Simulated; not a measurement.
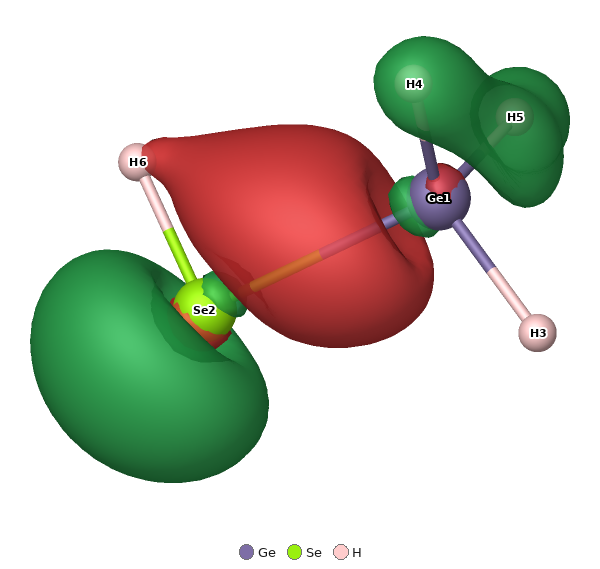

*GeH$_{4}$Se. The HOMO−1 at ±0.15 Å⁻³ᐟ² (green and red are the two phases), seen at a tilt.*

Geometry: PBE0-D4/def2-SVP.

The calculation used an electronic-structure code, isolated molecule in a Gaussian basis; Kohn-Sham density functional theory, functional PBE0.

```xyz
6

Ge   -0.2410   -1.2401    1.4049
Se    0.0060   -2.2537   -0.7095
H     1.0361   -1.6156    2.1707
H    -1.4820   -1.7903    2.1287
H    -0.3527    0.2879    1.2649
H    -1.2911   -1.7516   -1.1896
```

> Where does this orbital lie, and at what energy?

By Hirshfeld shares it lies mainly on Se2 (about 65 %) and Ge1 (about 25 %). Its energy is −8.87 eV.

Run time: the run behind this (6 atoms in its input) took 4.2 s of wall time on 2 threads of Arm Neoverse V2. The host was shared with other jobs. The program was a development build.
